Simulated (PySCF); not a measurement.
C₆H₇FSi

The calculation's input:

```
{"job": {"kind": "uv", "xc": "CAM-B3LYP", "basis": "def2-SVPD", "nstates": 8, "ntriplets": 3}, "charge": 0, "multiplicity": 1}
C      2.419403     0.529937    -2.204932
C      2.010956     0.370134    -1.084347
Si     1.419604     0.158029     0.638482
C      0.564379    -1.499027     0.965924
F      0.637022    -2.084542     2.207338
C     -0.421011    -0.327989     0.862963
C     -1.371594    -0.306757    -0.248540
C     -2.566485     0.264119    -0.201885
H      2.768081     0.661525    -3.188745
H      2.110355     0.834153     1.716537
H      0.471887    -2.282624     0.219256
H     -0.861213    -0.051797     1.816040
H     -1.030336    -0.781211    -1.160339
H     -3.228708     0.268611    -1.049835
H     -2.926755     0.749773     0.690170
```

Command:

```sh
OMP_NUM_THREADS=1 python probes_run.py task.json out
```

Geometry: GFN2-xTB.

Method: CAM-B3LYP/def2-SVPD, SCF density, gas phase in PySCF.

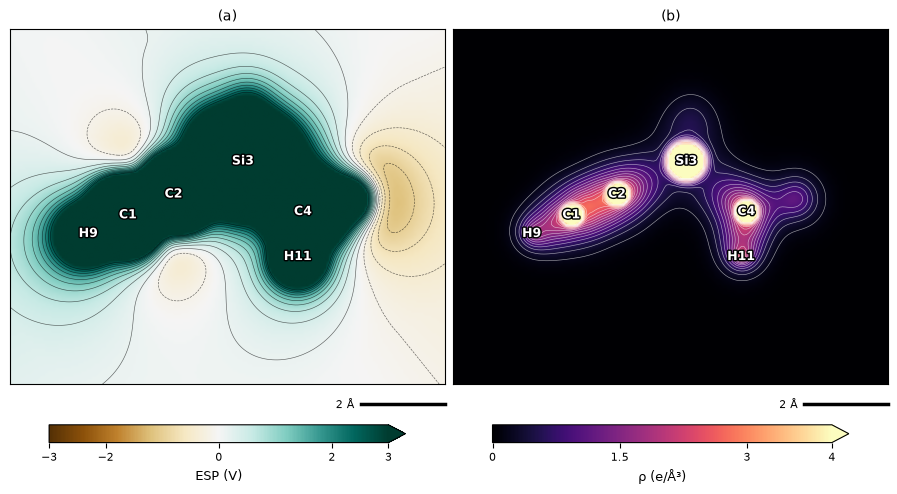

Figure 1. (a) electrostatic potential; (b) electron density on the plane of atoms Si3, C4 and H11.

**What does the map show?**

Atoms in the plane: C, Si and H. C–C (1.20 Å): ρ at the midpoint is about 2.8 e/Å³. C–Si (1.83 Å): ρ is about 0.96 e/Å³ halfway. C–H (1.05 Å): the density is about 2.1 e/Å³ at the midpoint. C–Si (1.89 Å): ρ is about 0.86 e/Å³ halfway. In this plane, outside the dense part of the molecule, the potential is most negative (−1.2 V) near F5, which lies off the plane.

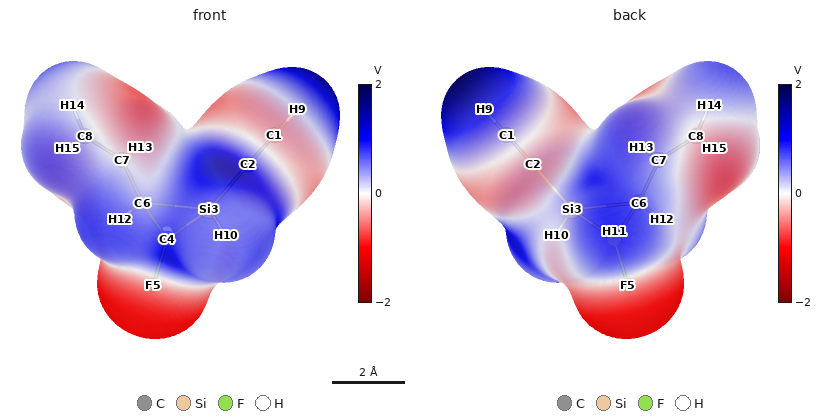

Figure 2. The molecular electrostatic potential painted on the density surface at 0.002 e/bohr³, seen from the front and from behind; the colour scale runs from red (negative) to blue (positive).

**Describe the electrostatic potential map.**

The most negative region (about −1.1 V, or −25 kcal/mol for a unit charge) lies over F5, the most positive (about +1.8 V, or +42 kcal/mol for a unit charge) over H9.

**How polar is the molecule by this calculation?**

Its dipole moment is 2.33 D.

Time and hardware: the TDDFT CAM-B3LYP/def2-SVPD run behind this (15 atoms in its input) took 1.8 min of wall time on one thread of Arm Neoverse N1, with a peak memory of 1 GiB. The host was shared with other jobs.
